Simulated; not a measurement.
# N on the S site in ZnS: how the atoms around it move

N on the S site in ZnS, a crystal with space group F4̄3m: charge state −1, in a supercell of 64 atoms. The atoms were relaxed with LDA.

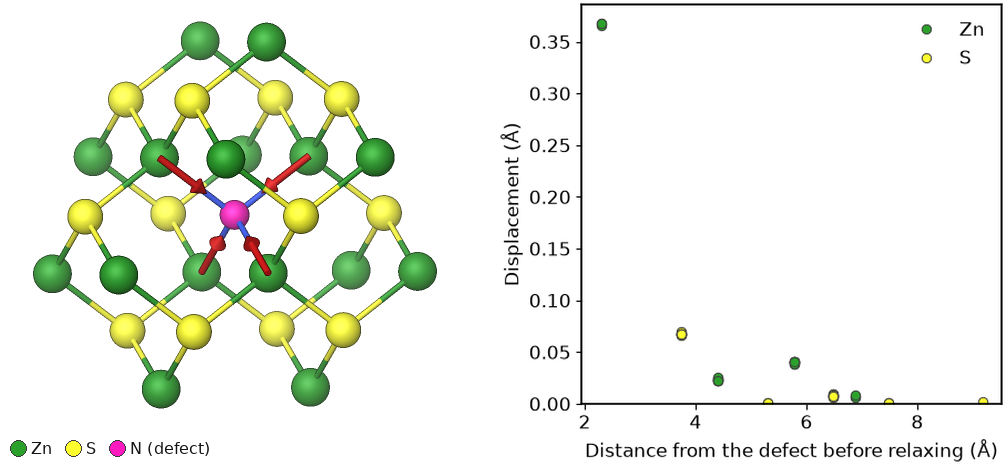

Left: the surroundings of the defect before relaxing, with arrows 4 times as long as the displacements. Right: how far each other atom moves.

The nearest neighbours of the N atom are four Zn. Their distance from it shrinks from 2.29 to 1.93 Å on average. The largest displacement of another atom is 0.37 Å; beyond 5.3 Å, half the shortest distance between a defect and its periodic image, no atom moves by more than 0.05 Å.

Measured cost: 30 s on 8 threads of Arm Neoverse V2, shared host (relaxation of atoms, LDA, Zn32S31N, 64 atoms, charge -1, k-mesh 1×1×1, cutoff 420 eV).
